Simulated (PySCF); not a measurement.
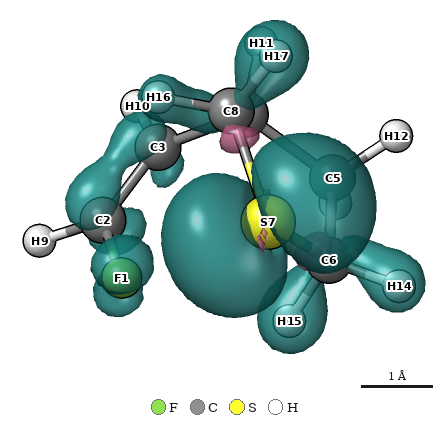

*C6H9FS (charge +1, doublet). Isosurfaces of the spin density at +0.02 (teal) and −0.02 e/Å³ (pink), seen at a tilt.*

Geometry: GFN2-xTB.

Level of theory: UKS B3LYP, pcH-1 on C F H S, non-relativistic, mean-field spin-orbit, GIAO in PySCF.

```yaml
atoms:
  - { symbol: F, position_ang: [1.7482, 0.7220, 1.1548] }
  - { symbol: C, position_ang: [2.0954, 0.4295, -0.1077] }
  - { symbol: C, position_ang: [1.2618, -0.1593, -0.9564] }
  - { symbol: C, position_ang: [-0.1392, -0.6321, -0.6799] }
  - { symbol: C, position_ang: [-1.1704, 0.5071, -0.5824] }
  - { symbol: C, position_ang: [-1.1541, 1.0629, 0.8324] }
  - { symbol: S, position_ang: [-0.6807, -0.2578, 1.9556] }
  - { symbol: C, position_ang: [-0.2474, -1.4047, 0.6414] }
  - { symbol: H, position_ang: [3.1073, 0.7297, -0.3318] }
  - { symbol: H, position_ang: [1.6374, -0.3340, -1.9521] }
  - { symbol: H, position_ang: [-0.4224, -1.2973, -1.4984] }
  - { symbol: H, position_ang: [-2.1596, 0.1017, -0.8025] }
  - { symbol: H, position_ang: [-0.9612, 1.2921, -1.3086] }
  - { symbol: H, position_ang: [-2.1205, 1.4622, 1.1453] }
  - { symbol: H, position_ang: [-0.4206, 1.8626, 0.9715] }
  - { symbol: H, position_ang: [0.6691, -1.9275, 0.9197] }
  - { symbol: H, position_ang: [-1.0502, -2.1451, 0.5891] }
```

Question: Where is the unpaired spin?

Answer: The unpaired spin (1 electron) lies mostly on S7 (about 0.7), in electrons by Hirshfeld's partition.

Cost: the PySCF run behind this (17 atoms in its input) took 1.8 min of wall time on one thread of Arm Neoverse V1, with a peak memory of 0.97 GiB. The host was shared with other jobs, which can slow a run.
